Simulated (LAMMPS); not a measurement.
# Quenching a melt: amorphous Zn₀.₆₇Hg₀.₃₃Se₀.₆₃S₀.₃₇

120 atoms are held at 2500 K as a melt and then, over the shaded 20 ps, cooled to 500 K at 100 K/ps at fixed volume, with the Stillinger–Weber potential of Zhou and co-workers (2013) in LAMMPS; the cell has 6.05 g/cm³. Dots are single snapshots, and so few atoms make the temperature jump about.

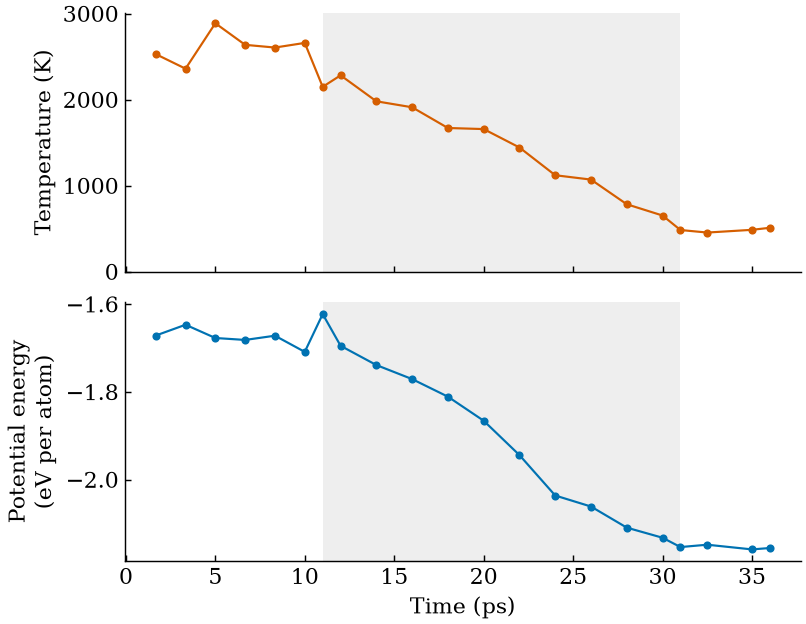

From the melt to the end the potential energy falls by 0.49 eV per atom. Atoms that swing about fixed places lose 3/2 k_B of it for each kelvin, 0.27 eV from the mean 2588 K of the melt to 498 K; the other 0.22 eV goes with the change of structure, and with the wider swings of a melt. 100 K/ps is 1 × 10¹⁴ K/s, far faster than bulk samples can be quenched.

Unless a measurement is named, the values are calculated.

The run (LAMMPS, preparing the cell, Zn20Hg10Se19S11, 120 atoms) took 11 s on 1 thread of Arm Neoverse V1, shared host.
